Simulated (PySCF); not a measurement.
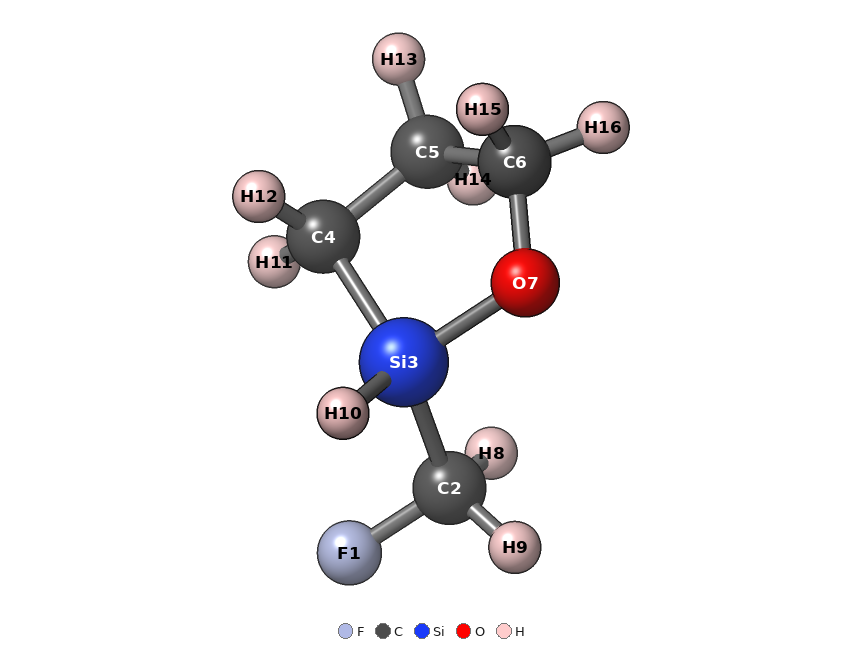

Computed geometry: PBE0-D3(BJ)/def2-SVP optimisation. No frequency run is at hand to confirm it as a minimum. Level of theory: delta-SCF UKS SCAN, pcX-2 on the ionised atom, pcseg-1 elsewhere, spin-free X2C (PySCF 2.14.0).

Give the core-electron binding energies (to vacuum; p and d levels without spin–orbit splitting) of F1 1s, C2 1s, Si3 1s, Si3 2p, C4 1s, C5 1s, C6 1s, O7 1s.

```json
{"atom": "F1", "level": "1s", "binding energy (eV)": "692.3"}
{"atom": "C2", "level": "1s", "binding energy (eV)": "292.4"}
{"atom": "Si3", "level": "1s", "binding energy (eV)": "1846.8"}
{"atom": "Si3", "level": "2p", "binding energy (eV)": "107.2"}
{"atom": "C4", "level": "1s", "binding energy (eV)": "290.3"}
{"atom": "C5", "level": "1s", "binding energy (eV)": "290.9"}
{"atom": "C6", "level": "1s", "binding energy (eV)": "292.2"}
{"atom": "O7", "level": "1s", "binding energy (eV)": "537.8"}
```

Timing: a run of the PySCF calculation behind this (16 atoms in its input) took 2 min of wall time on one thread of AMD EPYC 7R43, with a peak memory of 0.68 GiB. The host was shared with other jobs.
